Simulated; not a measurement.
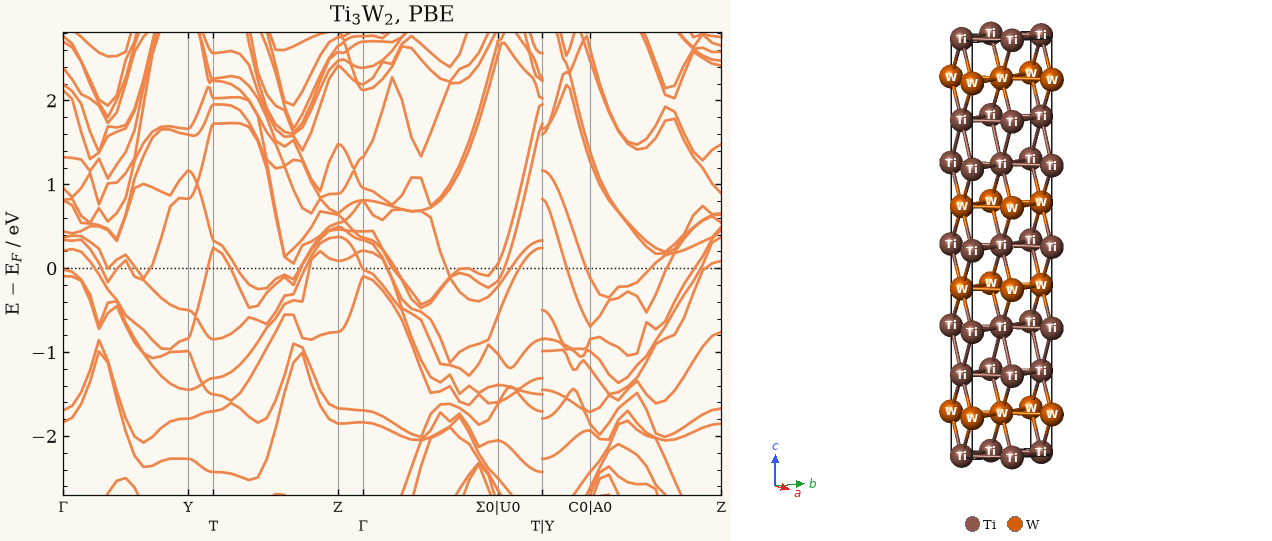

Band structure, beside the structure. Energies are counted from the Fermi level.

The input:

```
crystal:
  lattice:
    - [0.0, 2.288603, 11.2926581]
    - [1.593909, 0.0, 11.2926581]
    - [1.593909, 2.288603, 0.0]
  atoms:
    - { symbol: Ti, position: [0.5, 0.5, 0.5] }
    - { symbol: Ti, position: [0.695202, 0.695202, 0.304798] }
    - { symbol: Ti, position: [0.304798, 0.304798, 0.695202] }
    - { symbol: W, position: [0.901337, 0.901337, 0.098663] }
    - { symbol: W, position: [0.098663, 0.098663, 0.901337] }
basis:
  ecutwfc: 420
kpoints:
  mp_grid: { grid: [14, 14, 14] }
  band_path:
    path:
      - [[0.0, 0.0, 0.0], [0.5, 0.0, 0.5], [1.0, 0.5, 0.5], [0.5, 0.5, 0.0], [0.0, 0.0, 0.0], [0.0, 0.37624291, 0.37624291]]
      - [[1.0, 0.62375709, 0.62375709], [1.0, 0.5, 0.5]]
      - [[0.5, 0.0, 0.5], [0.5, 0.13371813, 0.63371813]]
      - [[0.5, 0.86628187, 0.36628187], [0.5, 0.5, 0.0]]
    npoints: 14
hamiltonian:
  xc: pbe
scf:
  occupations: { method: gaussian, width: 0.1 }
  n_extra_bands: 12
output:
  forces: true
  stress: true
  eigenvalues: true
  populations: true
  dos: { projected: true, de: 0.02, nscf_kmesh: { grid: [17, 17, 17] } }
  bader: true
  write_density: true
  write_potential: true
  elf: true
  volumetric_format: npy
```

Launched with:
```bash
dft run input.yaml --threads 1 --pin off --max-ram 3072MiB --backend cpu --events-out ev --progress --plain --runs-dir out
```

Question: Does this material conduct, going by its bands?

Answer: A metal: 6 bands cross the Fermi level along this path.

The structure is an invented one, so it need not be a known or stable phase. Spin-orbit coupling is left out, which matters for W.

Cost: the PBE single point behind this (5 atoms in its input) needed 2.8 min of wall time on one thread of Intel Xeon Platinum 8488C (Sapphire Rapids), with a peak memory of 1.8 GiB. The host was shared with other jobs. The program was a development build.
